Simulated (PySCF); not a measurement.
**C2H8FO2Si2 (SMILES O[SiH2]O[C]([SiH3])CF) (doublet): density, localisation and related maps**

Input file:

```
{"job": {"kind": "epr", "basis": "pcH-1"}, "charge": 0, "multiplicity": 2}
O      3.310944    -0.205752     0.338333
Si     1.988932     0.654059    -0.010840
O      0.751457    -0.392407     0.197214
C     -0.572253    -0.322196     0.023776
Si    -1.538957     1.127124    -0.615747
C     -1.269967    -1.589389     0.388204
F     -2.623934    -1.451133     0.230516
H      3.347833    -0.807860     1.077027
H      1.808145     1.776863     0.905904
H      2.177346     1.018037    -1.404813
H     -0.570156     2.191382    -0.882121
H     -2.242992     0.754947    -1.847436
H     -2.518058     1.554758     0.389350
H     -1.094466    -1.869418     1.437845
H     -0.958287    -2.431025    -0.249124
```

Launched as:

```sh
OMP_NUM_THREADS=1 python probes_run.py task.json out
```

Geometry: GFN2-xTB.

All numbers below come from PySCF 2.14.0, density-fitted response routines, UKS B3LYP, pcH-1 on C F H O Si, non-relativistic, mean-field spin-orbit, GIAO.

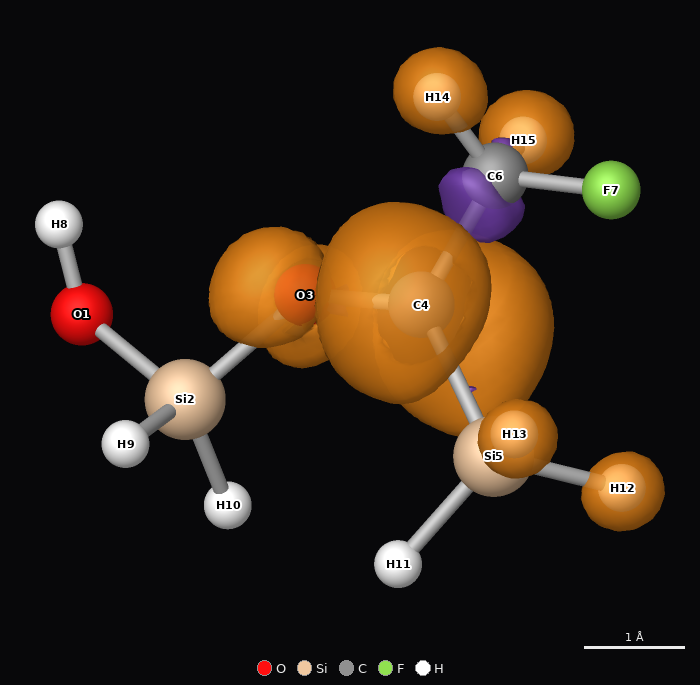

Figure 1. Isosurfaces of the spin density at +0.02 (orange) and −0.02 e/Å³ (purple), seen at a tilt.

**Which atoms carry the spin?**

The unpaired spin (1 electron) lies mostly on C4 (about 0.6), O3 (about 0.2) and Si5 (about 0.1), in electrons by Hirshfeld's partition.

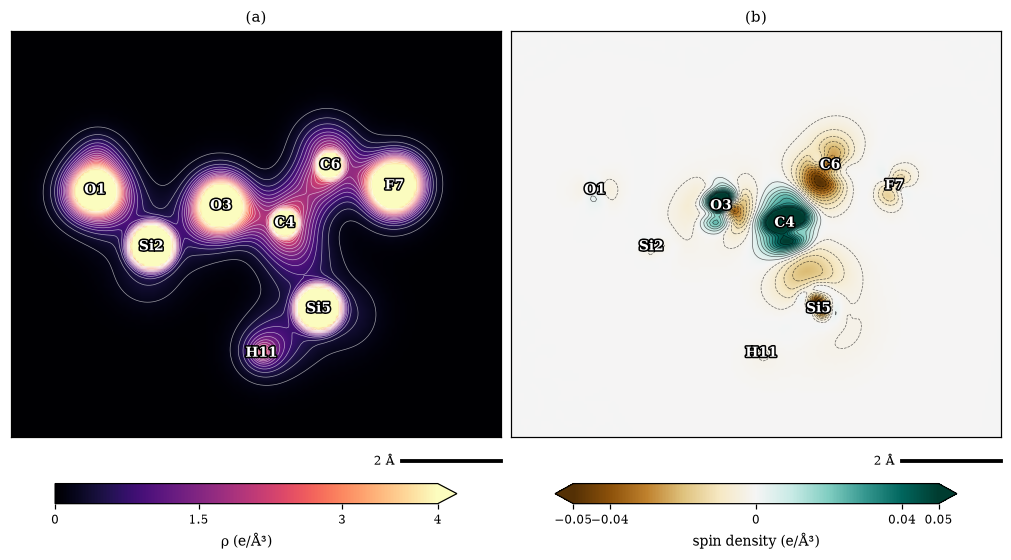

Figure 2. (a) total electron density; (b) spin density (α minus β) on the plane of atoms Si5, C4 and C6.

**Interpret the plot.**

- The section cuts through O, Si, C, F and H sites.
- C–O (1.34 Å): the density is about 2.3 e/Å³ at the midpoint.
- C–F (1.37 Å): ρ at the midpoint is about 2.1 e/Å³, with its minimum of 1.7 e/Å³ about 0.5 Å from C.
- C–C (1.49 Å): the density is about 1.8 e/Å³ at the midpoint.
- Si–O (1.62 Å): ρ at the midpoint is about 1.2 e/Å³.
- C–Si (1.86 Å): ρ is about 0.96 e/Å³ halfway.

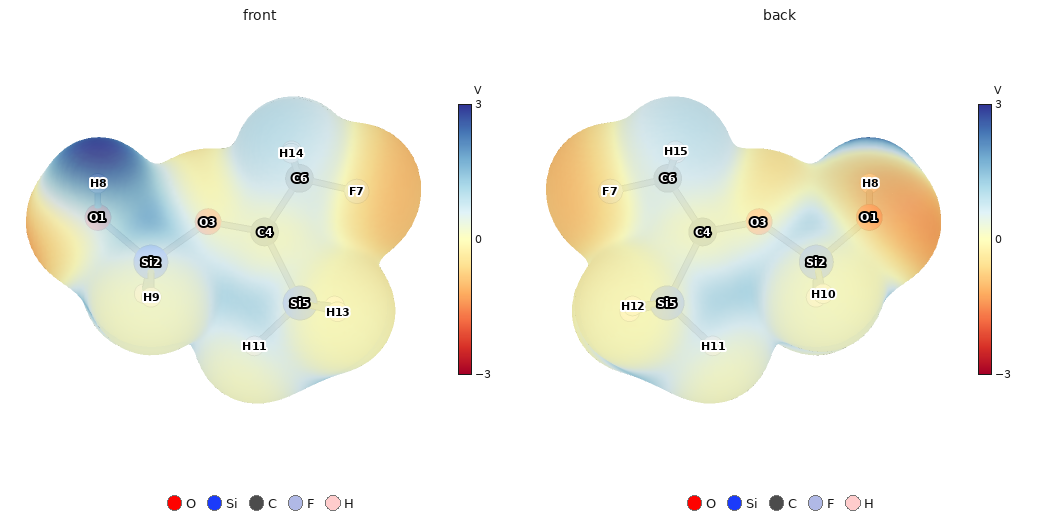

Figure 3. The molecular electrostatic potential painted on the density surface at 0.002 e/bohr³, seen from the front and from behind; the colour scale runs from red (negative) to blue (positive).

**Describe the electrostatic potential map.**

The most negative region (about −1.3 V) lies over O1, the most positive (about +2.7 V) over H8. O1 is a likely acceptor of a hydrogen bond.

The PySCF run behind this (15 atoms in its input) took 1.8 min (wall time) on one thread of Arm Neoverse V1, with a peak memory of 1 GiB. The host was shared, so the time is rough.
